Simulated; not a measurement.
# Band structure of 1T-CaF₂ monolayer in an electric field

1T-CaF₂ monolayer, a = 3.592 Å in the plane. Computed with PBE (a plane-wave cutoff of 420 eV and 18 × 18 × 1 k-points). The field stands at right angles to the layer. Each panel has its zero at its own valence-band top.

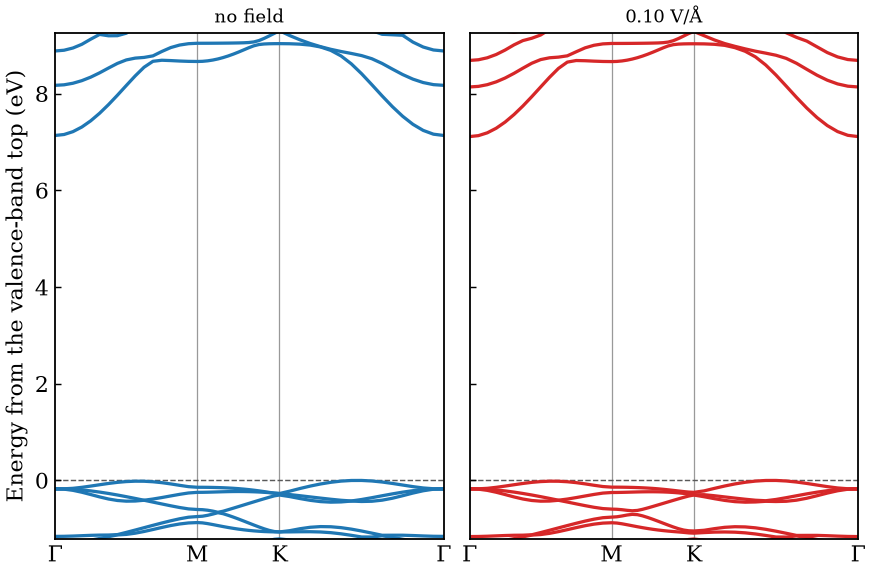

| field | gap on the path (eV) | smallest vertical gap (eV) | valence top | conduction bottom |
| --- | --- | --- | --- | --- |
| no field | 7.14 | 7.31 | between K and Γ (about 50 % of the way from K) | Γ |
| 0.10 V/Å | 7.11 | 7.28 | between K and Γ (about 50 % of the way from K) | Γ |

The gap on this path is largest with no field, 7.14 eV, and smallest with 0.10 V/Å, 7.11 eV. Gaps from PBE tend to fall short of measured ones, often by a third or more.

What the underlying runs cost (PBE-D3(BJ), CaF2, 3 atoms, k-mesh 18×18×1, cutoff 420 eV), all on 2 threads of AMD EPYC 9R45 (Zen 5), shared host:

| run | wall time |
| --- | --- |
| SCF, bands and DOS | 3 s |
| SCF and bands | 3.1 s |
